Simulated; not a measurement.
## SiC: wurtzite against rock salt under pressure

Which form of SiC has the lower enthalpy, and does pressure change the order? Both are relaxed at the same set pressures.

Calculated with an electronic-structure code, PBEsol, PAW files of the set soft_1, cutoff 600 eV, Fermi–Dirac smearing 0.02 eV, k-mesh 10×10×6, no spin polarisation, no spin-orbit coupling.

The rock salt cell takes smearing 0.05 eV and a 18×18×18 mesh.

Near zero pressure the wurtzite cell (P6_3mc, 4 atoms) is a = 3.0759 Å, b = 3.0759 Å, c = 5.0477 Å, α = 90.00°, β = 90.00°, γ = 120.00°; the rock salt cell (Fm-3m, 2 atoms) is a = 2.8527 Å, b = 2.8527 Å, c = 2.8527 Å, α = 60.00°, β = 60.00°, γ = 60.00°.

```
P (GPa)  V, wurtzite (Å³)  V, rock salt (Å³)  ΔE (meV)  ΔH = ΔE + PΔV (meV)
     −4            21.068             16.681    1303.9               1413.4
      0            20.679             16.415    1305.5               1305.5
      5            20.239             16.111    1303.4               1174.6
     10            19.841             15.830    1298.0               1047.6
     20            19.141             15.347    1277.8                804.1
     30            18.542             14.931    1249.3                573.2
```

Values are for a formula unit, differences are rock salt less wurtzite, and 1 GPa Å³ = 6.2415 meV. **Question.** Give ΔH at 15 GPa, a row left out above, and the pressure at which the two forms cross, if they do.

Least squares with ΔH = h0 + h1 P + h2 P² gives h0 = 1305.8 meV, h1 = −26.52 meV/GPa and h2 = 0.070 meV/GPa². Since dH/dP = V, the slope should equal ΔV: −4.264 Å³ × 6.2415 = −26.61 meV/GPa at 0 GPa. At 15 GPa the fit gives 923.8 meV. The run itself gives 924.2 meV, so the estimate misses by 0.4 meV; the fitted rows themselves lie up to 0.6 meV off the law.

ΔH keeps its sign from -4 to 30 GPa, so the wurtzite form stays lower over the range; the rock salt form is denser and gains with pressure. This compares two forms alone, at zero temperature, without vibrations or barriers; other forms may lie lower. At this level the zinc blende form lies below both at 0 GPa.

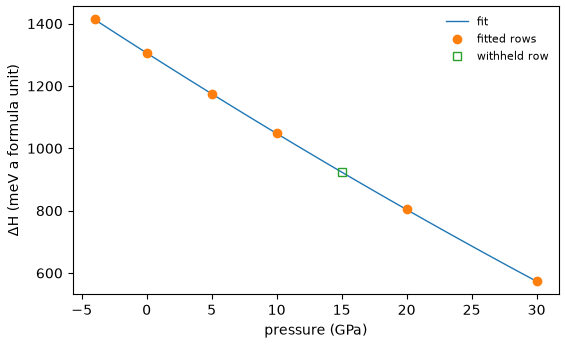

The fitted law, the rows behind it and the withheld row.

Wall times in the study that this comes from, which may hold more runs than are used here (PBEsol, SiC, cutoff 600 eV), on shared hosts:

| run | atoms | k-mesh | hardware | runs | wall time |
| --- | --- | --- | --- | --- | --- |
| cell relaxation | 4 | 10×10×6 | 4 threads of Arm Neoverse V1 | 1 | 6.1 s |
| cell relaxation and bands | 4 | 10×10×6 | 4 threads of Arm Neoverse V1 | 7 | 5.2 to 9.5 s each |
| cell relaxation | 2 | 18×18×18 | 4 threads of Arm Neoverse V1 | 8 | 1.8 to 4.5 s each |
| cell relaxation and bands | 2 | 11×11×11 | 4 threads of Arm Neoverse N1 | 1 | 3.9 s |

[Logs are printed without paths, hosts, clocks, repeated set-up lines and the standing remarks that a program may print on its own settings, such as how far it seeks lower states.]
